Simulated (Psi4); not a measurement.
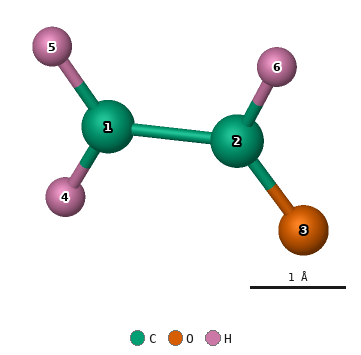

The input geometry (ball-and-stick view, seen at a tilt; atoms are numbered from 1 in the order of the input). Bond lengths as drawn: C–C 1.42 Å, C–H 1.08 to 1.11 Å and C–O 1.23 Å.

**C2H3O: single-point calculation**

C2H3O, multiplicity 2, SMILES [CH2]C=O, computed with MP2/cc-pCVDZ, ROHF (Psi4 1.11).

The geometry comes from this level: PBE0-D4/def2-TZVP.

## Input (input.inp)
```
memory 1.6 GB

molecule mol {
  0 2
  C     -0.483100     0.229300    -0.482100
  C      0.492600    -0.230000     0.442100
  O      0.261700    -1.089200     1.286000
  H     -1.481200    -0.191000    -0.450100
  H     -0.245800     0.990500    -1.215600
  H      1.497900     0.226500     0.373600
  units angstrom
  symmetry c1
}

set basis cc-pCVDZ
set reference rohf
set scf_type df
set freeze_core true
set mp2_type conv

e, wfn = energy('mp2', return_wfn=True)
```

Run on 1 thread of Intel Xeon (Granite Rapids), 16 GiB of memory available, shared host.

Run as:
```bash
psi4 -n 1 input.inp input.out
```

## Output
```
Psi4 1.11 release

   => Loading Basis Set <=

    Name: CC-PCVDZ
    Role: ORBITAL
    Keyword: BASIS

         ---------------------------------------------------------
                                   SCF
                             ROHF Reference
                        1 Threads,   1525 MiB Core
         ---------------------------------------------------------

  ==> Geometry <==

    Molecular point group: c1
    Full point group: C1

    Geometry (in Angstrom), charge = 0, multiplicity = 2:

       Center              X                  Y                   Z               Mass
    ------------   -----------------  -----------------  -----------------  -----------------
         C           -0.577686907318     0.610440080526    -0.918826004868    12.000000000000
         C            0.398013092682     0.151140080526     0.005373995132    12.000000000000
         O            0.167113092682    -0.708059919474     0.849273995132    15.994914619570
         H           -1.575786907318     0.190140080526    -0.886826004868     1.007825032230
         H           -0.340386907318     1.371640080526    -1.652326004868     1.007825032230
         H            1.403313092682     0.607640080526    -0.063126004868     1.007825032230

  Running in c1 symmetry.

  Rotational constants: A =      2.25529  B =      0.38517  C =      0.32898 [cm^-1]
  Rotational constants: A =  67611.91795  B =  11547.00648  C =   9862.63091 [MHz]
  Nuclear repulsion =   63.819195237611453

  Charge       = 0
  Multiplicity = 2
  Electrons    = 23
  Nalpha       = 12
  Nbeta        = 11

  ==> Algorithm <==

  SCF Algorithm Type is DF.
  DIIS enabled.
  MOM disabled.
  Fractional occupation disabled.
  Guess Type is SAD.
  Energy threshold   = 1.00e-08
  Density threshold  = 1.00e-08
  Integral threshold = 1.00e-12

  ==> Primary Basis <==

  Basis Set: CC-PCVDZ
    Blend: CC-PCVDZ
    Number of shells: 33
    Number of basis functions: 69
    Number of Cartesian functions: 72
    Spherical Harmonics?: true
    Max angular momentum: 2

   => Loading Basis Set <=

    Name: (CC-PCVDZ AUX)
    Role: JKFIT
    Keyword: DF_BASIS_SCF

  ==> Integral Setup <==

  DFHelper Memory: AOs need 0.011 GiB; user supplied 1.118 GiB.
  SCF_SUBTYPE=INCORE selected. In-core MEM_DF algorithm will be used.
  Using in-core AOs.

  ==> MemDFJK: Density-Fitted J/K Matrices <==

    J tasked:                   Yes
    K tasked:                   Yes
    wK tasked:                   No
    Memory [MiB]:              1144
    Algorithm:                 Core
    Schwarz Cutoff:           1E-12
    Mask sparsity (%):       1.4703
    Fitting Condition:        1E-10

   => Auxiliary Basis Set <=

  Basis Set: (CC-PCVDZ AUX)
    Blend: DEF2-UNIVERSAL-JKFIT
    Number of shells: 93
    Number of basis functions: 281
    Number of Cartesian functions: 331
    Spherical Harmonics?: true
    Max angular momentum: 4

  Minimum eigenvalue in the overlap matrix is 4.7671414581E-03.
  Reciprocal condition number of the overlap matrix is 1.0368236423E-03.
    Using symmetric orthogonalization.

  ==> Pre-Iterations <==

  SCF Guess: Superposition of Atomic Densities via on-the-fly atomic UHF (no occupation information).

   -------------------------
    Irrep   Nso     Nmo
   -------------------------
     A         69      69
   -------------------------
    Total      69      69
   -------------------------

  ==> Iterations <==

                           Total Energy        Delta E     RMS |[F,P]|

   @DF-ROHF iter SAD:  -151.40094071105995   -1.51401e+02   0.00000e+00
   @DF-ROHF iter   1:  -152.22236436309782   -8.21424e-01   4.08980e-03 DIIS
   @DF-ROHF iter   2:  -152.25481840573201   -3.24540e-02   3.52689e-03 DIIS
   @DF-ROHF iter   3:  -152.29562019493176   -4.08018e-02   5.64497e-04 DIIS
   @DF-ROHF iter   4:  -152.29810279278496   -2.48260e-03   2.18852e-04 DIIS
   @DF-ROHF iter   5:  -152.29880880596664   -7.06013e-04   1.04891e-04 DIIS
   @DF-ROHF iter   6:  -152.29901060428836   -2.01798e-04   2.75115e-05 DIIS
   @DF-ROHF iter   7:  -152.29901832753893   -7.72325e-06   6.45246e-06 DIIS
   @DF-ROHF iter   8:  -152.29901861116105   -2.83622e-07   1.89304e-06 DIIS
   @DF-ROHF iter   9:  -152.29901864119239   -3.00313e-08   6.83279e-07 DIIS
   @DF-ROHF iter  10:  -152.29901864702259   -5.83020e-09   2.26461e-07 DIIS
   @DF-ROHF iter  11:  -152.29901864781579   -7.93193e-10   5.45327e-08 DIIS
   @DF-ROHF iter  12:  -152.29901864785461   -3.88241e-11   8.54655e-09 DIIS
  Energy and wave function converged.

  ==> Post-Iterations <==

    Orbital Energies [Eh]
    ---------------------

    Doubly Occupied:

       1A    -20.554962     2A    -11.335426     3A    -11.271981
       4A     -1.380883     5A     -1.012994     6A     -0.794279
       7A     -0.684466     8A     -0.633221     9A     -0.578162
      10A     -0.525670    11A     -0.432235

    Singly Occupied:

      12A     -0.166157

    Virtual:

      13A      0.194640    14A      0.200155    15A      0.214613
      16A      0.256196    17A      0.390027    18A      0.437306
      19A      0.630927    20A      0.659556    21A      0.684333
      22A      0.694499    23A      0.745033    24A      0.842010
      25A      0.866282    26A      0.906014    27A      0.919832
      28A      1.007045    29A      1.068512    30A      1.125348
      31A      1.196959    32A      1.266788    33A      1.317977
      34A      1.370084    35A      1.404336    36A      1.586235
      37A      1.691563    38A      1.750100    39A      1.810160
      40A      1.821955    41A      1.869760    42A      1.922486
      43A      1.985470    44A      2.067796    45A      2.152054
      46A      2.205998    47A      2.240376    48A      2.461076
      49A      2.546438    50A      2.682097    51A      2.890457
      52A      3.007992    53A      3.060256    54A      3.246034
      55A      3.443858    56A      3.788754    57A      3.842262
      58A     19.608284    59A     20.053011    60A     22.477538
      61A     22.589339    62A     22.833442    63A     23.476539
      64A     23.627260    65A     23.868575    66A     34.671672
      67A     39.297297    68A     39.395703    69A     39.809655

    Final Occupation by Irrep:
              A
    DOCC [    11 ]
    SOCC [     1 ]
    NA   [    12 ]
    NB   [    11 ]

  @DF-ROHF Final Energy:  -152.29901864785461

   => Energetics <=

    Nuclear Repulsion Energy =             63.8191952376114529
    One-Electron Energy =                -333.4226330816769064
    Two-Electron Energy =                 117.3044191962108300
    Total Energy =                       -152.2990186478546377

Computation Completed

Properties will be evaluated at   0.000000,   0.000000,   0.000000 [a0]

Properties computed using the SCF density matrix

 Multipole Moments:

 ------------------------------------------------------------------------------------
     Multipole            Electronic (a.u.)      Nuclear  (a.u.)        Total (a.u.)
 ------------------------------------------------------------------------------------

 L = 1.  Multiply by 2.5417464519 to convert [e a0] to [Debye]
 Dipole X            :          0.4703756           -0.4799883           -0.0096127
 Dipole Y            :         -1.1617918            2.0303630            0.8685713
 Dipole Z            :          1.4778207           -2.4354755           -0.9576547
 Magnitude           :                                                    1.2929080

 ------------------------------------------------------------------------------------

	total time  =          0 seconds =       0.00 minutes
 MINTS: Wrapper to libmints.

   Calculation information:
      Number of threads:                 1
      Number of atoms:                   6
      Number of AO shells:              33
      Number of SO shells:              33
      Number of primitives:             87
      Number of atomic orbitals:        72
      Number of basis functions:        69

      Number of irreps:                  1
      Integral cutoff                 1.00e-12
      Number of functions per irrep: [  69 ]

 OEINTS: Overlap, kinetic, potential, dipole, and quadrupole integrals
         stored in file 35.

      Computing two-electron integrals...done
      Computed 2726387 non-zero two-electron integrals.
        Stored in file 33.

  Module OCC Options:
  ----------------------------------------------------------------------------
  ACTIVE                        => (empty)
  BASIS_RELATIVISTIC            => (empty)
  BENCH                         => (empty)
  CACHELEVEL                    => (empty)
  CCL_ENERGY                    => (empty)
  CC_MAXITER                    => (empty)
  CC_TYPE                       => (empty)
  CEPA_OS_SCALE                 => (empty)
  CEPA_SOS_SCALE                => (empty)
  CEPA_SS_SCALE                 => (empty)
  CEPA_TYPE                     => (empty)
  CI_TYPE                       => (empty)
  CUBEPROP_BASIS_FUNCTIONS      => (empty)
  CUBEPROP_FILEPATH             => (empty)
  CUBEPROP_ISOCONTOUR_THRESHOLD => (empty)
  CUBEPROP_ORBITALS             => (empty)
  CUBEPROP_TASKS                => (empty)
  CUBIC_BASIS_TOLERANCE         => (empty)
  CUBIC_BLOCK_MAX_POINTS        => (empty)
  CUBIC_GRID_OVERAGE            => (empty)
  CUBIC_GRID_SPACING            => (empty)
  CUTOFF                        => (empty)
  DDX                           => (empty)
  DEBUG                         => (empty)
  DERTYPE                       => (empty)
  DF_BASIS_CC                   => (empty)
  DIE_IF_NOT_CONVERGED          => (empty)
  DIIS_MAX_VECS                 => (empty)
  DIIS_MIN_VECS                 => (empty)
  DKH_ORDER                     => (empty)
  DOCC                          => (empty)
  DO_DIIS                       => (empty)
  DO_LEVEL_SHIFT                => (empty)
  DO_SCS                        => (empty)
  DO_SOS                        => (empty)
  E3_SCALE                      => (empty)
  EA_POLES                      => (empty)
  EKT_EA                        => (empty)
  EKT_IP                        => (empty)
  EP_EA_POLES                   => (empty)
  EP_IP_POLES                   => (empty)
  EP_MAXITER                    => (empty)
  EXTERNAL_POTENTIAL_SYMMETRY   => (empty)
  E_CONVERGENCE                 => 1e-06           !
  FREEZE_CORE                   => TRUE            !
  FREEZE_CORE_POLICY            => (empty)
  FROZEN_DOCC                   => (empty)
  FROZEN_UOCC                   => (empty)
  INTEGRAL_PACKAGE              => (empty)
  IP_POLES                      => (empty)
  LEVEL_SHIFT                   => (empty)
  LITERAL_CFOUR                 => (empty)
  LS_THC_BASIS_TOLERANCE        => (empty)
  LS_THC_DF                     => (empty)
  LS_THC_PRUNING_SCHEME         => (empty)
  LS_THC_RADIAL_POINTS          => (empty)
  LS_THC_SPHERICAL_POINTS       => (empty)
  LS_THC_S_EPSILON              => (empty)
  LS_THC_WEIGHTS_TOLERANCE      => (empty)
  MAT_NUM_COLUMN_PRINT          => (empty)
  MAX_MOGRAD_CONVERGENCE        => (empty)
  MAX_RADIAL_MOMENT             => (empty)
  MBIS_D_CONVERGENCE            => (empty)
  MBIS_MAXITER                  => (empty)
  MBIS_PRUNING_SCHEME           => (empty)
  MBIS_RADIAL_POINTS            => (empty)
  MBIS_SPHERICAL_POINTS         => (empty)
  MOGRAD_DAMPING                => (empty)
  MOLDEN_WITH_VIRTUAL           => (empty)
  MO_MAXITER                    => (empty)
  MO_READ                       => (empty)
  MO_STEP_MAX                   => (empty)
  MO_WRITE                      => (empty)
  MP2_OS_SCALE                  => (empty)
  MP2_SOS_SCALE                 => (empty)
  MP2_SOS_SCALE2                => (empty)
  MP2_SS_SCALE                  => (empty)
  MP2_TYPE                      => CONV            !
  MP_TYPE                       => (empty)
  NAT_ORBS                      => (empty)
  NUM_FROZEN_DOCC               => (empty)
  NUM_FROZEN_UOCC               => (empty)
  NUM_GPUS                      => (empty)
  OCC_ORBS_PRINT                => (empty)
  OEPROP                        => (empty)
  OPT_METHOD                    => (empty)
  ORBITAL_OPTIMIZER_PACKAGE     => (empty)
  ORB_OPT                       => FALSE           !
  ORB_RESP_SOLVER               => (empty)
  ORTH_TYPE                     => (empty)
  OS_SCALE                      => (empty)
  PARENT_SYMMETRY               => (empty)
  PCG_BETA_TYPE                 => (empty)
  PCG_CONVERGENCE               => (empty)
  PCG_MAXITER                   => (empty)
  PCM                           => (empty)
  PE                            => (empty)
  PRINT                         => (empty)
  PRINT_NOONS                   => (empty)
  PROPERTIES                    => (empty)
  PROPERTIES_ORIGIN             => (empty)
  PUREAM                        => (empty)
  QC_MODULE                     => (empty)
  RAS1                          => (empty)
  RAS2                          => (empty)
  RAS3                          => (empty)
  RAS4                          => (empty)
  RELATIVISTIC                  => (empty)
  RELAXED                       => (empty)
  REMP_A                        => (empty)
  RESTRICTED_DOCC               => (empty)
  RESTRICTED_UOCC               => (empty)
  RMS_MOGRAD_CONVERGENCE        => (empty)
  R_CONVERGENCE                 => (empty)
  SCF_TYPE                      => DF              !
  SCREENING                     => (empty)
  SCS_TYPE                      => (empty)
  SOCC                          => (empty)
  SOS_TYPE                      => (empty)
  SPIN_SCALE_TYPE               => NONE            !
  SS_SCALE                      => (empty)
  SYMMETRIZE                    => (empty)
  TPDM_ABCD_TYPE                => (empty)
  WFN                           => (empty)
  WFN_TYPE                      => OMP2            !
  WRITER_FILE_LABEL             => (empty)
  ZORA_BASIS_TOLERANCE          => (empty)
  ZORA_NR_DEBUG                 => (empty)
  ZORA_PRUNING_SCHEME           => (empty)
  ZORA_RADIAL_POINTS            => (empty)
  ZORA_SPHERICAL_POINTS         => (empty)

 ==============================================================================
 ==============================================================================
 ==============================================================================

                             MP2

 ==============================================================================
 ==============================================================================
 ==============================================================================

	MO spaces per irreps...

	IRREP   FC   AOCC  BOCC  AVIR    BVIR  FV
	==========================================
	   A     3     9     8    57     58     0
	==========================================

	Computing MP2 energy using SCF MOs (ROHF-MP2)...
	==============================================================================
	Nuclear Repulsion Energy (a.u.)    :    63.81919523761145
	SCF Energy (a.u.)                  :  -152.29901864785461
	REF Energy (a.u.)                  :  -152.29901864785461
	Alpha-Alpha Contribution (a.u.)    :    -0.06062541406222
	Alpha-Beta Contribution (a.u.)     :    -0.32453380194706
	Beta-Beta Contribution (a.u.)      :    -0.04932210885852
	Scaled_SS Correlation Energy (a.u.):    -0.03664917430691
	Scaled_OS Correlation Energy (a.u.):    -0.38944056233647
	SCS-MP2 Total Energy (a.u.)        :  -152.72832691927783
	SOS-MP2 Total Energy (a.u.)        :  -152.68845921019107
	SCSN-MP2 Total Energy (a.u.)       :  -152.49574482297496
	SCS-MP2-VDW Total Energy (a.u.)    :  -152.77261421058705
	SOS-PI-MP2 Total Energy (a.u.)     :  -152.75336597058049
	MP2 Singles Energy (a.u.)          :    -0.00321853477986
	MP2 Doubles Energy (a.u.)          :    -0.43448132486780
	MP2 Correlation Energy (a.u.)      :    -0.43769985964766
	MP2 Total Energy (a.u.)            :  -152.73671850750227
	==============================================================================

	total time  =          3 seconds =       0.05 minutes

    Psi4 run time: 0:00:04.20
```

## Results in brief

```tsv
quantity	value
outcome	converged
total energy	−152.736719 hartree
SCF energy	−152.299019 hartree
MP2 energy	−152.736719 hartree
correlation energy	−0.437700 hartree
basis functions	69
wall time	5.1 s
peak memory	0.33 GiB
```
